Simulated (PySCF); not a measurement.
# What a change does: excited-state calculation on CH₇ClSi₂

System: CH₇ClSi₂, SMILES C[SiH2][SiH2]Cl.
Method of run 1: TDDFT LDA/def2-SVPD, vertical, gas phase, core orbitals frozen in the response (PySCF 2.14.0).

The geometry comes from this level: PBE0-D3(BJ)/def2-SVP. Text and figures count atoms from 1; the logs count them from 0 in places.

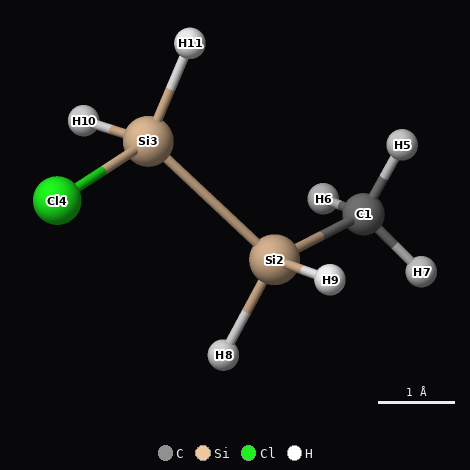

The structure (ball-and-stick view, seen at a tilt; atoms are numbered from 1 in the order of the input). Bond lengths as drawn: Cl–Si 2.08 Å, C–H 1.10 Å, C–Si 1.88 Å, H–Si 1.49 to 1.50 Å and Si–Si 2.34 Å.

### The input, run 1
```
{"job": {"kind": "uv", "xc": "LDA", "basis": "def2-SVPD", "ip": true}, "charge": 0, "multiplicity": 1}
C     -0.470099     1.148285     0.509818
Si     0.931163     0.213948    -0.335353
Si     3.005956     1.245800     0.013583
Cl     4.446647     0.125521    -0.989925
H     -0.557237     2.170635     0.111515
H     -0.305638     1.214015     1.595962
H     -1.428442     0.633781     0.340198
H      1.034275    -1.182956     0.191293
H      0.704361     0.140563    -1.812495
H      3.376608     1.291444     1.460434
H      3.048740     2.640295    -0.520796
```

The first line tells a small driver script what to run in PySCF; the rest is the geometry in Å.

Launched with:
```bash
OMP_NUM_THREADS=1 python <driver script> task.json out
```

Hardware: 1 CPU thread, shared host.

### Output (run 1)
```
coarse grid: 10304 points
cycle   1  E = -1076.8069887595  dE = -6.616e-02  |g| = 4.513e-01  |ddm| = 3.678e+00
cycle   2  E = -1076.7126641009  dE =  9.432e-02  |g| = 7.198e-01  |ddm| = 1.274e+00
cycle   3  E = -1076.8616072393  dE = -1.489e-01  |g| = 5.968e-02  |ddm| = 8.383e-01
cycle   4  E = -1076.8627751898  dE = -1.168e-03  |g| = 2.566e-02  |ddm| = 1.387e-01
cycle   5  E = -1076.8629978493  dE = -2.227e-04  |g| = 4.328e-03  |ddm| = 4.794e-02
cycle   6  E = -1076.8630040722  dE = -6.223e-06  |g| = 1.816e-03  |ddm| = 9.588e-03
final grid: 84416 points
cycle   7  E = -1076.9838228958  dE = -1.102e-05  |g| = 3.143e-03  |ddm| = 4.666e-02
cycle   8  E = -1076.9838169264  dE =  5.969e-06  |g| = 5.315e-03  |ddm| = 1.177e-02
cycle   9  E = -1076.9838260372  dE = -9.111e-06  |g| = 2.097e-04  |ddm| = 7.538e-03
cycle  10  E = -1076.9838260481  dE = -1.088e-08  |g| = 7.081e-05  |ddm| = 4.607e-04
cycle  11  E = -1076.9838260496  dE = -1.579e-09  |g| = 1.947e-05  |ddm| = 1.312e-04
cycle  12  E = -1076.9838260497  dE = -9.027e-11  |g| = 6.561e-06  |ddm| = 2.842e-05
converged SCF energy = -1076.9838260497

Static polarisability (au): isotropic 90.257, principal 74.857 85.630 110.285

Singlet excitations
state   eV       nm        f      main configurations
  1   5.3876    230.1   0.01005   H->L 0.98
  2   5.9714    207.6   0.00286   H-1->L 1.00
  3   6.5251    190.0   0.00185   H->L+3 0.69, H->L+2 0.18
  4   6.5423    189.5   0.00066   H-2->L 0.65, H->L+1 0.25
  5   6.6029    187.8   0.01535   H-3->L 0.52, H->L+2 0.30, H->L+3 0.14
  6   6.6338    186.9   0.01964   H->L+1 0.62, H-2->L 0.29
  7   6.7609    183.4   0.13721   H-3->L 0.42, H->L+2 0.38
  8   7.0597    175.6   0.01354   H-4->L 0.69, H-1->L+1 0.27
  9   7.1645    173.1   0.03842   H-1->L+1 0.60, H-4->L 0.24
 10   7.1865    172.5   0.01061   H-1->L+2 0.92

Triplet excitations (Tamm-Dancoff, eV): 4.9804 5.7391 5.9753 6.2275
Vertical ionisation energy (delta-SCF) = 9.6526 eV
Vertical electron affinity (delta-SCF) = -0.4053 eV
```

Run 2 used a changed input.

### The two runs side by side

```csv
quantity,run 1,run 2
outcome,converged,converged
total energy (hartree),−1076.983826,−1080.875507
HOMO (eV),−6.87,−10.57
LUMO (eV),−1.71,1.38
dipole moment (D),2.52,2.60
lowest excitation (eV),5.39,6.49
SCF iterations,12,12
strongest computed line (eV),6.76,8.91
basis functions,151,151
wall time (shared host),60 s,99 s
```

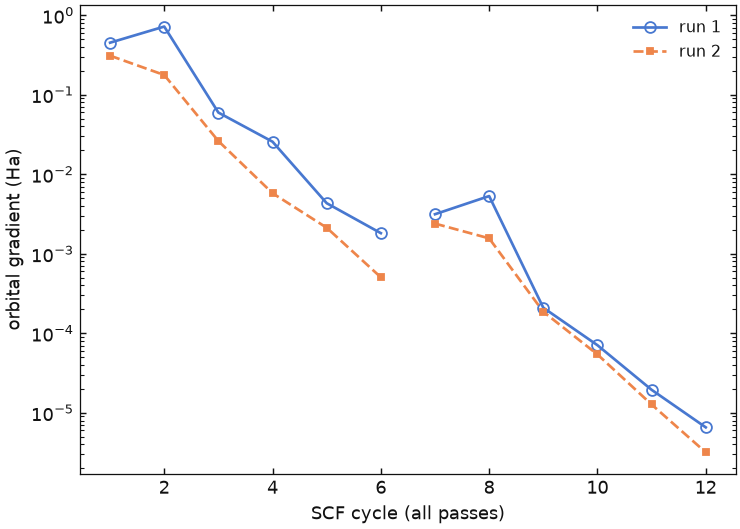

Convergence of the two runs: orbital gradient against the SCF cycle. A break in a curve parts two SCF passes (coarse and final grid). Run 1 takes 12 cycles in all, and run 2 takes 12.

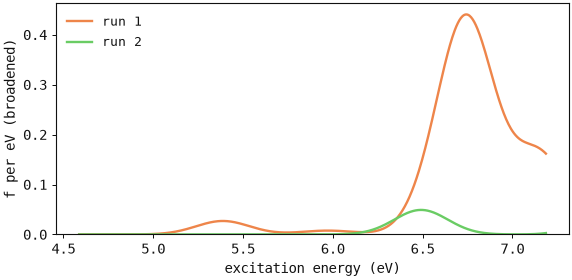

Absorption of the two runs from their computed states, each broadened by a Gaussian of 0.35 eV full width; the range ends where the shorter list of states ends.

What was changed in the input?

The change (lines with − go, lines with + come):
```diff
-"xc": "LDA"
+"xc": "LC-wPBE"
```

The total energies belong to different methods, so their difference says nothing on which is more stable or more accurate. The HOMO goes from −6.87 to −10.57 eV. The LUMO goes from −1.71 to 1.38 eV. The dipole moment goes from 2.52 to 2.60 D. The lowest excitation goes from 5.39 to 6.49 eV. The strongest computed line goes from 6.76 to 8.91 eV (the strongest in each run, whichever transition that is). The functional changes from LDA to LC-wPBE. Exact exchange removes part of the self-interaction error of semilocal functionals, which pushes filled and empty levels apart. The number of SCF iterations is the same.

### Output (run 2)
```
coarse grid: 10304 points
cycle   1  E = -1080.6688323054  dE = -9.024e-02  |g| = 3.098e-01  |ddm| = 3.493e+00
cycle   2  E = -1080.6959746979  dE = -2.714e-02  |g| = 1.771e-01  |ddm| = 7.439e-01
cycle   3  E = -1080.7052343012  dE = -9.260e-03  |g| = 2.616e-02  |ddm| = 2.977e-01
cycle   4  E = -1080.7055754894  dE = -3.412e-04  |g| = 5.776e-03  |ddm| = 1.031e-01
cycle   5  E = -1080.7055892440  dE = -1.375e-05  |g| = 2.127e-03  |ddm| = 2.034e-02
cycle   6  E = -1080.7055909446  dE = -1.701e-06  |g| = 5.058e-04  |ddm| = 5.844e-03
final grid: 84416 points
cycle   7  E = -1080.8755047767  dE = -1.758e-05  |g| = 2.396e-03  |ddm| = 3.528e-02
cycle   8  E = -1080.8755058880  dE = -1.111e-06  |g| = 1.563e-03  |ddm| = 5.770e-03
cycle   9  E = -1080.8755065011  dE = -6.132e-07  |g| = 1.866e-04  |ddm| = 1.918e-03
cycle  10  E = -1080.8755065258  dE = -2.461e-08  |g| = 5.418e-05  |ddm| = 7.476e-04
cycle  11  E = -1080.8755065277  dE = -1.940e-09  |g| = 1.272e-05  |ddm| = 2.109e-04
cycle  12  E = -1080.8755065278  dE = -1.321e-10  |g| = 3.181e-06  |ddm| = 5.016e-05
converged SCF energy = -1080.8755065278

Static polarisability (au): isotropic 82.177, principal 69.734 78.457 98.340

Singlet excitations
state   eV       nm        f      main configurations
  1   6.4914    191.0   0.01830   H->L 0.86
  2   7.4849    165.6   0.00045   H-1->L 0.74
  3   7.5899    163.4   0.03847   H->L+3 0.85
  4   8.0265    154.5   0.00111   H->L+1 0.73, H->L+5 0.15
  5   8.2010    151.2   0.29646   H->L+2 0.68
  6   8.5248    145.4   0.00216   H-2->L 0.43, H-4->L 0.23
  7   8.6260    143.7   0.02811   H-3->L 0.76
  8   8.7900    141.1   0.18123   H-2->L 0.41, H-4->L 0.32
  9   8.9103    139.1   0.32248   H->L+5 0.28, H->L+4 0.19, H->L+7 0.16
 10   9.0297    137.3   0.02882   H-1->L+1 0.58, H-1->L+2 0.20

Triplet excitations (Tamm-Dancoff, eV): 5.7020 6.4284 7.0073 7.1928
Vertical ionisation energy (delta-SCF) = 10.2363 eV
```

Hardware used for the timed runs behind this: one thread of Arm Neoverse N1. The machines were shared with other jobs.
